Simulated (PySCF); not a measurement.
## Frequency calculation of Si$_{2}$H$_{5}$F

Si$_{2}$H$_{5}$F, computed with RKS PBE0-D4/def2-TZVP, density fitting (PySCF 2.14.0).

The geometry comes from this level: PBE0-D4/def2-TZVP.

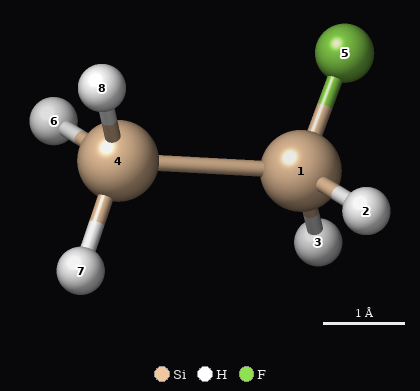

**Figure 1.** The structure (ball-and-stick view, seen at a tilt; atoms are numbered from 1 in the order of the input). Bond lengths as drawn: F–Si 1.61 Å, H–Si 1.49 Å and Si–Si 2.34 Å.

The input:
```python
import json, numpy as np
from pyscf import gto, scf, dft, mp, cc
EV, BOHR = 27.211386245988, 0.529177210903
mol = gto.M(atom="""
Si -0.911047 -0.520415 -0.734348
H -0.823803 -1.833855 -1.424815
H -2.343060 -0.182224 -0.523452
Si 0.266127 -0.543235 1.290811
F -0.285458 0.589462 -1.713683
H 0.163244 0.774066 1.972071
H -0.331585 -1.589122 2.165328
H 1.698819 -0.865878 1.060119
""", basis="def2-tzvp", charge=0, spin=0, max_memory=8670, verbose=0)
def mean_field(mol, dm=None):
    mf = dft.RKS(mol, xc="pbe0").density_fit()
    mf.conv_tol = 1e-9; mf.grids.level = 4
    mf.kernel(dm0=dm)
    if not mf.converged: mf = mf.newton().run(mf.mo_coeff, mf.mo_occ)
    assert mf.converged
    return mf
def d4(mol):
    from pyscf.dispersion.dftd4 import DFTD4Dispersion
    real = gto.M(atom=[(mol.atom_pure_symbol(i), mol.atom_coord(i)) for i in range(8)], unit='B', charge=mol.charge, spin=None, basis='def2-svp', verbose=0)
    r = DFTD4Dispersion(real, xc="pbe0", atm=True).get_dispersion(grad=True); return r["energy"], r["gradient"]
def energy_and_gradient(mol, dm=None):
    mf = mean_field(mol, dm); e, g = d4(mol)
    return mf, (mf.e_tot + e) * EV, (mf.nuc_grad_method().kernel()[:8] + g) * EV / BOHR
out = {}
from pyscf.hessian import thermo
mf = mean_field(mol); n = mol.natm; h = mf.Hessian().kernel(); x0 = mol.atom_coords()
for i in range(n):
    for a in range(3):
        g = []
        for s in (1, -1):
            x = x0.copy(); x[i, a] += s * 0.005; g.append(d4(mol.set_geom_(x, unit='B', inplace=False))[1])
        h[i, :, a, :] += (g[0] - g[1]) / 0.01
for i in range(n): h[i, i] -= h[i].sum(0)  # translational sum rule: the analytic Hessian lacks the grid's response
w = thermo.harmonic_analysis(mol, h, imaginary_freq=False)['freq_wavenumber']; r = w[w > 0] * 1.239842e-4; T = [298.15, 498.15, 698.15, 898.15]
print("Vibrations: " + " ".join(f"{a:.2f}" for a in w) + f" cm⁻¹, zero-point energy {r.sum() / 2:.6f} eV")
A = [r.sum() / 2 + 8.617333e-5 * t * np.log(1 - np.exp(-r / 8.617333e-5 / t)).sum() for t in T]
out.update(energy=(mf.e_tot + d4(mol)[0]) * EV, converged=True, hessian=(h.transpose(0, 2, 1, 3).reshape(3 * n, -1) * EV / BOHR**2).round(5).tolist(), temperatures=T, free_energy=A)
out['s2'] = mf.spin_square()[0]; out['nelec'] = mol.nelec
print(f"Total energy {out['energy']:.6f} eV, <S^2> {out['s2']:.4f}")
json.dump(out, open("out.json", "w"), default=float)
```

Run on 4 threads of Intel Xeon @ 2.50GHz, 180 GiB of memory available, shared host.

Command:
```bash
OMP_NUM_THREADS=4 python run.py
```

The program's output:
```
Vibrations: 100.57 163.22 352.21 410.87 512.83 612.36 736.44 837.82 852.11 906.07 931.98 939.36 953.23 2210.57 2220.87 2222.55 2227.84 2235.49 cm⁻¹, zero-point energy 1.204282 eV
Total energy -18547.332430 eV, <S^2> 0.0000
```

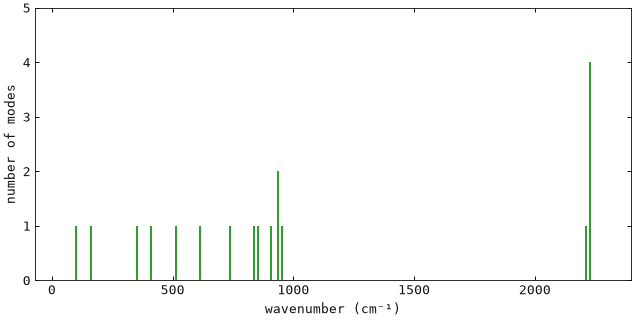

**Figure 2.** Harmonic vibrational wavenumbers from the force constants; neighbouring modes closer than 10 cm⁻¹ are counted in one stick. 18 modes from 101 to 2235 cm⁻¹, none imaginary.

Results in brief:

```csv
quantity,value
outcome,converged
total energy,−18547.3324 eV
wall time,3.4 min (CPU time 10 min)
peak memory,1.8 GiB
```
